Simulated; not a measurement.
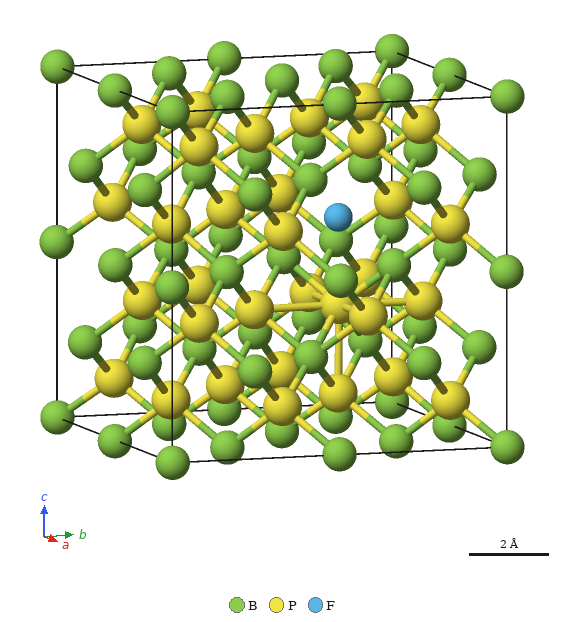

**Figure 1.** The starting structure (ball-and-stick view of the cell of the calculation, seen slightly off an axis).

# B₃₂P₃₂F: geometry relaxation (part 1 of 3)

- system: B₃₂P₃₂F (defect cell, 65 atoms in the cell)
- method: DFT, PBEsol, PAW, plane waves

## Output
```
Pseudopotentials: kind: paw
Functional definition: PBEsol
  exchange = pbesol_x
  correlation = pbesol_c
Crystal: 65 atoms, lattice volume = 738.856 Å³
Basis set: ecut = 420 eV, 14411 PW (Γ), exchange–correlation on 128×128×128 points (8 copies of the dense FFT grid, shifted against one another)
Bands: 198, of which v1, the nominal top of the filled ones, is band 132 counted from 1 (131 counted from 0)
Symmetry: 1 space group operations
k-points: 1
Non-local potential: B, projectors of the file, l = 0: 2, l = 1: 2, l = 2: 1
Non-local potential: P, projectors of the file, l = 0: 2, l = 1: 2, l = 2: 2
Non-local potential: F, projectors of the file, l = 0: 2, l = 1: 2, l = 2: 1
PAW form: soft (Blöchl's): semilocal exchange-correlation on the pseudo side does not see the compensation charge
PAW frozen core: B, regenerated for the run's functional, and the local potential with it (the file was generated under x = pbe(κ = 0.804, μ = 0.2195149727645171), c = pbe(β = 0.06672455060314922))
PAW frozen core: P, regenerated for the run's functional, and the local potential with it (the file was generated under x = pbe(κ = 0.804, μ = 0.2195149727645171), c = pbe(β = 0.06672455060314922))
PAW frozen core: F, regenerated for the run's functional, and the local potential with it (the file was generated under x = pbe(κ = 0.804, μ = 0.2195149727645171), c = pbe(β = 0.06672455060314922))
PAW one-centre angular grid: B, 110 points (default); XC on 64 Gauss nodes
PAW one-centre angular grid: P, 110 points (default); XC on 64 Gauss nodes
PAW one-centre angular grid: F, 110 points (default); XC on 64 Gauss nodes
Initial density: superposition of atomic densities (chi_scale 0.1, normalization cell, long waves 11 % of neutral atoms (reshape's long-wave potential 1.11 eV rms, cloud 1.41 Å wide))
Starting moments: Σ|m| = 1.001 μB on 13 of 65 sites
Initial wavefunctions: pseudopotential atomic-orbital guess
Functional: x = pbesol(κ = 0.804, μ = 0.12345679012345678), c = pbesol(β = 0.046)
SCF iter   1: F=—  HF=-29443.792662 eV  |F-HF|=—  |Δ(HF+E_count)|=         —  Δρ=9.38e-2 (↑9.38e-2 ↓9.24e-2)  dr2=4.95e2  dr2_m=1.29e-2  M=0.765 μB ∫|m|=0.791 μB  β_m=0.30  ethr=3.10e-3  ⟨swp⟩=7.5  Hψ=1932  notcnv=0  defer=64
preconditioner: auto → Resta (q_TF=auto, 2.297 Å⁻¹)  ε∞=5.1  [insulator: Δε(μ)=0.031 eV  Ē_g=10.968 eV  σ=0.010 eV  W_gap=0.63  n_scr=146 (ndim 8)  ℏωp=22.2 eV  f_vac=0.000  D(μ)=40.20/eV (n_scr^D=388)  ε∞_Penn≈5.1]
spin=Collinear: Resta preconditioning applied to the charge; magnetization (m = ρ↑ − ρ↓) channel mixes plain (no charge-response kernel on spin).
SCF iter   2: F=—  HF=-29392.360429 eV  |F-HF|=—  |Δ(HF+E_count)|=    5.14e1  Δρ=4.14e-2 (↑4.14e-2 ↓4.13e-2)  dr2=3.92e1  dr2_m=1.80e-2  M=0.888 μB ∫|m|=0.901 μB  β_m=0.30  ethr=3.10e-3  ⟨swp⟩=8.5  Hψ=1945  notcnv=0  defer=116
SCF iter   3: F=—  HF=-29384.544528 eV  |F-HF|=—  |Δ(HF+E_count)|=    7.82e0  Δρ=2.31e-2 (↑2.28e-2 ↓2.31e-2)  dr2=1.46e1  dr2_m=8.26e-3  M=0.794 μB ∫|m|=0.817 μB  β_m=0.30  ethr=3.10e-3  ⟨swp⟩=10.0  Hψ=1011  notcnv=0  defer=118
SCF iter   4: F=—  HF=-29380.324287 eV  |F-HF|=—  |Δ(HF+E_count)|=    4.22e0  Δρ=1.20e-2 (↑1.20e-2 ↓1.14e-2)  dr2=3.82e0  dr2_m=5.93e-3  M=0.836 μB ∫|m|=0.859 μB  β_m=0.30  ethr=3.10e-3  ⟨swp⟩=8.0  Hψ=1004  notcnv=0  defer=117
SCF iter   5: F=—  HF=-29379.682953 eV  |F-HF|=—  |Δ(HF+E_count)|=   6.41e-1  Δρ=4.64e-3 (↑4.64e-3 ↓4.30e-3)  dr2=6.43e-1  dr2_m=3.55e-3  M=0.914 μB ∫|m|=0.938 μB  β_m=0.30  ethr=1.45e-3  ⟨swp⟩=5.5  Hψ=692  notcnv=0  defer=119
SCF iter   6: F=—  HF=-29379.589152 eV  |F-HF|=—  |Δ(HF+E_count)|=   9.38e-2  Δρ=1.62e-3 (↑1.54e-3 ↓1.62e-3)  dr2=6.29e-2  dr2_m=1.73e-3  M=0.932 μB ∫|m|=0.962 μB  β_m=0.30  ethr=2.45e-4  ⟨swp⟩=7.0  Hψ=680  notcnv=0  defer=116
SCF iter   7: F=—  HF=-29379.595407 eV  |F-HF|=—  |Δ(HF+E_count)|=   6.26e-3  Δρ=1.19e-3 (↑1.14e-3 ↓1.19e-3)  dr2=2.67e-2  dr2_m=1.03e-3  M=0.950 μB ∫|m|=0.984 μB  β_m=0.30  ethr=2.39e-5  ⟨swp⟩=5.5  Hψ=503  notcnv=0  defer=118
Mixer restart at iter 7: flushing history
spin-set hold released at iteration 7 (site moments contracting): the magnetisation degrees of freedom join the quasi-Newton model from the next iteration; the mixer history was flushed
SCF iter   8: F=—  HF=-29379.594488 eV  |F-HF|=—  |Δ(HF+E_count)|=   9.19e-4  Δρ=6.51e-4 (↑6.51e-4 ↓6.29e-4)  dr2=5.93e-3  dr2_m=8.10e-4  M=0.961 μB ∫|m|=1.001 μB  β_m=0.37  ethr=1.01e-5  ⟨swp⟩=6.0  Hψ=583  notcnv=0  defer=117
SCF iter   9: F=—  HF=-29379.596996 eV  |F-HF|=—  |Δ(HF+E_count)|=   2.51e-3  Δρ=4.43e-4 (↑4.42e-4 ↓4.43e-4)  dr2=2.38e-3  dr2_m=4.19e-4  M=0.970 μB ∫|m|=1.016 μB  β_m=0.69  ethr=2.26e-6  ⟨swp⟩=2.0  Hψ=438  notcnv=0  defer=116
SCF iter  10: F=—  HF=-29379.599745 eV  |F-HF|=—  |Δ(HF+E_count)|=   2.75e-3  Δρ=1.51e-4 (↑1.51e-4 ↓9.98e-5)  dr2=5.63e-4  dr2_m=5.38e-5  M=0.984 μB ∫|m|=1.046 μB  β_m=0.67  ethr=9.04e-7  ⟨swp⟩=3.5  Hψ=572  notcnv=0  defer=118
SCF iter  11: F=—  HF=-29379.599858 eV  |F-HF|=—  |Δ(HF+E_count)|=   1.13e-4  Δρ=4.46e-5 (↑4.46e-5 ↓4.22e-5)  dr2=4.17e-5  dr2_m=7.95e-6  M=0.986 μB ∫|m|=1.052 μB  β_m=0.79  ethr=2.14e-7  ⟨swp⟩=2.5  Hψ=611  notcnv=0  defer=116
SCF iter  12: F=—  HF=-29379.599872 eV  |F-HF|=—  |Δ(HF+E_count)|=   1.38e-5  Δρ=3.19e-5 (↑3.19e-5 ↓1.38e-5)  dr2=2.19e-5  dr2_m=2.12e-6  M=0.986 μB ∫|m|=1.053 μB  β_m=0.78  ethr=8.56e-9  ⟨swp⟩=18.5  Hψ=3154  notcnv=0
SCF iter  13: F=—  HF=-29379.599873 eV  |F-HF|=—  |Δ(HF+E_count)|=   4.01e-7  Δρ=9.06e-6 (↑9.06e-6 ↓6.92e-6)  dr2=1.02e-6  dr2_m=3.62e-7  M=0.986 μB ∫|m|=1.054 μB  β_m=0.89  ethr=8.31e-9  ⟨swp⟩=5.5  Hψ=1321  notcnv=0
SCF iter  14: F=-29379.599873 eV  HF=-29379.599873 eV  |F-HF|=9.38e-8  |Δ(HF+E_count)|=   6.88e-7  Δρ=3.12e-6 (↑3.12e-6 ↓1.73e-6)  dr2=1.57e-7  dr2_m=2.68e-8  M=0.986 μB ∫|m|=1.054 μB  ethr=3.89e-10  ⟨swp⟩=3.0  Hψ=764  notcnv=0
SCF 1 converged in 14 iterations: F = -29379.599873 eV  dr2 = 1.57e-7
  greatest PAW one-centre occupation: 0.949 electrons in one spin orbital (limit 2), on the F atom at site 64 (counted from 0), in its partial waves of l = 0
relax step   1: F+E_penalty+E_count = -29379.59987312 eV  Δ(F+E_penalty+E_count) = +0.000e0 eV  max|allowed force component| = 5.869e0 eV/Å  Δτ_max = 0.0000 Å  (14 SCF iters, dr2 threshold 2.25e-5 eV, accepted)
Initial density: handed on by an earlier stage of this run
Starting moments: Σ|m| = 1.001 μB on 13 of 65 sites; this step starts from the density that it was given
Initial wavefunctions: those handed on with the density
iter 1 solved again at ethr=7.84e-4 eV; its pass at ethr=3.10e-3 eV (dr2=2.06e0 eV) is discarded
SCF iter   1: F=—  HF=-29383.055305 eV  |F-HF|=—  |Δ(HF+E_count)|=         —  Δρ=7.24e-3 (↑6.83e-3 ↓7.24e-3)  dr2=2.06e0  dr2_m=4.28e-3  M=0.973 μB ∫|m|=1.029 μB  β_m=0.30  ethr=7.84e-4  ⟨swp⟩=2.0  Hψ=1434  notcnv=0  defer=116
preconditioner: auto → Resta (q_TF=auto, 2.297 Å⁻¹)  ε∞=5.2  [insulator: Δε(μ)=0.086 eV  Ē_g=10.743 eV  σ=0.010 eV  W_gap=0.97  n_scr=146 (ndim 8)  ℏωp=22.1 eV  f_vac=0.000  D(μ)=2.65/eV (n_scr^D=6)  ε∞_Penn≈5.2]
spin=Collinear: Resta preconditioning applied to the charge; magnetization (m = ρ↑ − ρ↓) channel mixes plain (no charge-response kernel on spin).
SCF iter   2: F=—  HF=-29382.690611 eV  |F-HF|=—  |Δ(HF+E_count)|=   3.65e-1  Δρ=4.56e-3 (↑4.29e-3 ↓4.56e-3)  dr2=6.43e-1  dr2_m=3.31e-3  M=0.973 μB ∫|m|=1.030 μB  β_m=0.50  ethr=7.84e-4  ⟨swp⟩=2.0  Hψ=308  notcnv=0  defer=116
SCF iter   3: F=—  HF=-29382.492343 eV  |F-HF|=—  |Δ(HF+E_count)|=   1.98e-1  Δρ=1.21e-3 (↑1.21e-3 ↓1.04e-3)  dr2=3.17e-2  dr2_m=1.00e-3  M=0.983 μB ∫|m|=1.045 μB  β_m=0.62  ethr=2.45e-4  ⟨swp⟩=3.0  Hψ=738  notcnv=0  defer=116
relax step   2: F+E_penalty+E_count = -29382.48536229 eV  Δ(F+E_penalty+E_count) = -2.885e0 eV  max|allowed force component| = 4.881e0 eV/Å  Δτ_max = 0.1949 Å  (8 SCF iters, dr2 threshold 1.00e-4 eV, accepted)
preconditioner: auto → Resta (q_TF=auto, 2.297 Å⁻¹)  ε∞=5.2  [insulator: Δε(μ)=0.066 eV  Ē_g=10.753 eV  σ=0.010 eV  W_gap=0.93  n_scr=146 (ndim 8)  ℏωp=22.1 eV  f_vac=0.000  D(μ)=7.37/eV (n_scr^D=26)  ε∞_Penn≈5.2]
spin=Collinear: Resta preconditioning applied to the charge; magnetization (m = ρ↑ − ρ↓) channel mixes plain (no charge-response kernel on spin).
relax step   3: F+E_penalty+E_count = -29384.60743363 eV  Δ(F+E_penalty+E_count) = -2.122e0 eV  max|allowed force component| = 3.782e0 eV/Å  Δτ_max = 0.1955 Å  (7 SCF iters, dr2 threshold 1.00e-4 eV, accepted)
preconditioner: auto → Kerker (q_TF=auto, 2.297 Å⁻¹)  [metal: Δε(μ)=0.022 eV  Ē_g=10.766 eV  σ=0.010 eV  W_gap=0.49  n_scr=146 (ndim 8)  ℏωp=22.1 eV  f_vac=0.000  D(μ)=37.79/eV (n_scr^D=364)]
spin=Collinear: Kerker preconditioning applied to the charge; magnetization (m = ρ↑ − ρ↓) channel mixes plain (no charge-response kernel on spin).
preconditioner: auto → Resta (q_TF=auto, 2.297 Å⁻¹)  ε∞=5.2  [insulator: Δε(μ)=0.040 eV  Ē_g=10.766 eV  σ=0.010 eV  W_gap=0.76  n_scr=146 (ndim 8)  ℏωp=22.1 eV  f_vac=0.000  D(μ)=22.78/eV (n_scr^D=170)  ε∞_Penn≈5.2]
spin=Collinear: Resta preconditioning applied to the charge; magnetization (m = ρ↑ − ρ↓) channel mixes plain (no charge-response kernel on spin).
relax step   4: F+E_penalty+E_count = -29385.87095964 eV  Δ(F+E_penalty+E_count) = -1.264e0 eV  max|allowed force component| = 2.463e0 eV/Å  Δτ_max = 0.1945 Å  (9 SCF iters, dr2 threshold 1.00e-4 eV, accepted)
preconditioner: auto → Resta (q_TF=auto, 2.297 Å⁻¹)  ε∞=5.2  [insulator: Δε(μ)=0.083 eV  Ē_g=10.778 eV  σ=0.010 eV  W_gap=0.97  n_scr=146 (ndim 8)  ℏωp=22.1 eV  f_vac=0.000  D(μ)=2.98/eV (n_scr^D=6)  ε∞_Penn≈5.2]
spin=Collinear: Resta preconditioning applied to the charge; magnetization (m = ρ↑ − ρ↓) channel mixes plain (no charge-response kernel on spin).
relax step   5: F+E_penalty+E_count = -29386.76805811 eV  Δ(F+E_penalty+E_count) = -8.971e-1 eV  max|allowed force component| = 1.985e0 eV/Å  Δτ_max = 0.1987 Å  (7 SCF iters, dr2 threshold 1.00e-4 eV, accepted)
preconditioner: auto → Resta (q_TF=auto, 2.297 Å⁻¹)  ε∞=5.2  [insulator: Δε(μ)=0.291 eV  Ē_g=10.787 eV  σ=0.010 eV  W_gap=1.00  n_scr=146 (ndim 8)  ℏωp=22.1 eV  f_vac=0.000  D(μ)=0.00/eV (n_scr^D=0)  ε∞_Penn≈5.2]
spin=Collinear: Resta preconditioning applied to the charge; magnetization (m = ρ↑ − ρ↓) channel mixes plain (no charge-response kernel on spin).
relax step   6: F+E_penalty+E_count = -29387.13421570 eV  Δ(F+E_penalty+E_count) = -3.662e-1 eV  max|allowed force component| = 7.127e-1 eV/Å  Δτ_max = 0.2000 Å  (6 SCF iters, dr2 threshold 1.00e-4 eV, accepted)
preconditioner: auto → Resta (q_TF=auto, 2.297 Å⁻¹)  ε∞=5.2  [insulator: Δε(μ)=0.287 eV  Ē_g=10.784 eV  σ=0.010 eV  W_gap=1.00  n_scr=146 (ndim 8)  ℏωp=22.1 eV  f_vac=0.000  D(μ)=0.00/eV (n_scr^D=0)  ε∞_Penn≈5.2]
spin=Collinear: Resta preconditioning applied to the charge; magnetization (m = ρ↑ − ρ↓) channel mixes plain (no charge-response kernel on spin).
relax step   7: F+E_penalty+E_count = -29387.26878133 eV  Δ(F+E_penalty+E_count) = -1.346e-1 eV  max|allowed force component| = 4.530e-1 eV/Å  Δτ_max = 0.1588 Å  (7 SCF iters, dr2 threshold 6.55e-5 eV, accepted)
preconditioner: auto → Resta (q_TF=auto, 2.297 Å⁻¹)  ε∞=5.2  [insulator: Δε(μ)=0.196 eV  Ē_g=10.783 eV  σ=0.010 eV  W_gap=1.00  n_scr=146 (ndim 8)  ℏωp=22.1 eV  f_vac=0.000  D(μ)=0.01/eV (n_scr^D=0)  ε∞_Penn≈5.2]
spin=Collinear: Resta preconditioning applied to the charge; magnetization (m = ρ↑ − ρ↓) channel mixes plain (no charge-response kernel on spin).
relax step   8: F+E_penalty+E_count = -29387.57167296 eV  Δ(F+E_penalty+E_count) = -3.029e-1 eV  max|allowed force component| = 1.547e0 eV/Å  Δτ_max = 0.2000 Å  (9 SCF iters, dr2 threshold 2.65e-5 eV, accepted)
preconditioner: auto → Resta (q_TF=auto, 2.297 Å⁻¹)  ε∞=5.2  [insulator: Δε(μ)=0.328 eV  Ē_g=10.791 eV  σ=0.010 eV  W_gap=1.00  n_scr=146 (ndim 8)  ℏωp=22.1 eV  f_vac=0.000  D(μ)=0.00/eV (n_scr^D=0)  ε∞_Penn≈5.2]
spin=Collinear: Resta preconditioning applied to the charge; magnetization (m = ρ↑ − ρ↓) channel mixes plain (no charge-response kernel on spin).
relax step   9: F+E_penalty+E_count = -29388.22830200 eV  Δ(F+E_penalty+E_count) = -6.566e-1 eV  max|allowed force component| = 1.838e0 eV/Å  Δτ_max = 0.1948 Å  (8 SCF iters, dr2 threshold 1.00e-4 eV, accepted)
preconditioner: auto → Resta (q_TF=auto, 2.297 Å⁻¹)  ε∞=5.2  [insulator: Δε(μ)=0.295 eV  Ē_g=10.802 eV  σ=0.010 eV  W_gap=1.00  n_scr=146 (ndim 8)  ℏωp=22.1 eV  f_vac=0.000  D(μ)=0.00/eV (n_scr^D=0)  ε∞_Penn≈5.2]
spin=Collinear: Resta preconditioning applied to the charge; magnetization (m = ρ↑ − ρ↓) channel mixes plain (no charge-response kernel on spin).
relax step  10: F+E_penalty+E_count = -29389.08846415 eV  Δ(F+E_penalty+E_count) = -8.602e-1 eV  max|allowed force component| = 1.953e0 eV/Å  Δτ_max = 0.1984 Å  (7 SCF iters, dr2 threshold 1.00e-4 eV, accepted)
preconditioner: auto → Resta (q_TF=auto, 2.297 Å⁻¹)  ε∞=5.2  [insulator: Δε(μ)=0.324 eV  Ē_g=10.817 eV  σ=0.010 eV  W_gap=1.00  n_scr=146 (ndim 8)  ℏωp=22.1 eV  f_vac=0.000  D(μ)=0.00/eV (n_scr^D=0)  ε∞_Penn≈5.2]
spin=Collinear: Resta preconditioning applied to the charge; magnetization (m = ρ↑ − ρ↓) channel mixes plain (no charge-response kernel on spin).
relax step  11: F+E_penalty+E_count = -29389.97985101 eV  Δ(F+E_penalty+E_count) = -8.914e-1 eV  max|allowed force component| = 1.599e0 eV/Å  Δτ_max = 0.1980 Å  (7 SCF iters, dr2 threshold 1.00e-4 eV, accepted)
preconditioner: auto → Resta (q_TF=auto, 2.297 Å⁻¹)  ε∞=5.1  [insulator: Δε(μ)=0.379 eV  Ē_g=10.840 eV  σ=0.010 eV  W_gap=1.00  n_scr=146 (ndim 8)  ℏωp=22.1 eV  f_vac=0.000  D(μ)=0.00/eV (n_scr^D=0)  ε∞_Penn≈5.1]
spin=Collinear: Resta preconditioning applied to the charge; magnetization (m = ρ↑ − ρ↓) channel mixes plain (no charge-response kernel on spin).
relax step  12: F+E_penalty+E_count = -29390.81692469 eV  Δ(F+E_penalty+E_count) = -8.371e-1 eV  max|allowed force component| = 8.398e-1 eV/Å  Δτ_max = 0.1920 Å  (7 SCF iters, dr2 threshold 1.00e-4 eV, accepted)
preconditioner: auto → Resta (q_TF=auto, 2.297 Å⁻¹)  ε∞=5.1  [insulator: Δε(μ)=0.351 eV  Ē_g=10.853 eV  σ=0.010 eV  W_gap=1.00  n_scr=146 (ndim 8)  ℏωp=22.1 eV  f_vac=0.000  D(μ)=0.00/eV (n_scr^D=0)  ε∞_Penn≈5.1]
spin=Collinear: Resta preconditioning applied to the charge; magnetization (m = ρ↑ − ρ↓) channel mixes plain (no charge-response kernel on spin).
relax step  13: F+E_penalty+E_count = -29391.00495315 eV  Δ(F+E_penalty+E_count) = -1.880e-1 eV  max|allowed force component| = 7.124e-1 eV/Å  Δτ_max = 0.2000 Å  (6 SCF iters, dr2 threshold 1.00e-4 eV, accepted)
preconditioner: auto → Resta (q_TF=auto, 2.297 Å⁻¹)  ε∞=5.1  [insulator: Δε(μ)=0.366 eV  Ē_g=10.839 eV  σ=0.010 eV  W_gap=1.00  n_scr=146 (ndim 8)  ℏωp=22.1 eV  f_vac=0.000  D(μ)=0.00/eV (n_scr^D=0)  ε∞_Penn≈5.1]
spin=Collinear: Resta preconditioning applied to the charge; magnetization (m = ρ↑ − ρ↓) channel mixes plain (no charge-response kernel on spin).
relax step  14: F+E_penalty+E_count = -29391.01808996 eV  Δ(F+E_penalty+E_count) = -1.314e-2 eV  max|allowed force component| = 6.532e-1 eV/Å  Δτ_max = 0.2000 Å  (6 SCF iters, dr2 threshold 1.00e-4 eV, accepted)
preconditioner: auto → Resta (q_TF=auto, 2.297 Å⁻¹)  ε∞=5.1  [insulator: Δε(μ)=0.416 eV  Ē_g=10.839 eV  σ=0.010 eV  W_gap=1.00  n_scr=146 (ndim 8)  ℏωp=22.1 eV  f_vac=0.000  D(μ)=0.00/eV (n_scr^D=0)  ε∞_Penn≈5.1]
spin=Collinear: Resta preconditioning applied to the charge; magnetization (m = ρ↑ − ρ↓) channel mixes plain (no charge-response kernel on spin).
```

A run of the PBEsol relaxation behind this (65 atoms in its input) took 1.9 min of wall time on 8 threads of Intel Xeon Platinum 8375C. The command was `dft run in.yaml --threads 8 --pin off --max-ram 13300MiB --runs-dir r --events-out ev --progress --plain`. The host was shared with other jobs. The program was a development build.
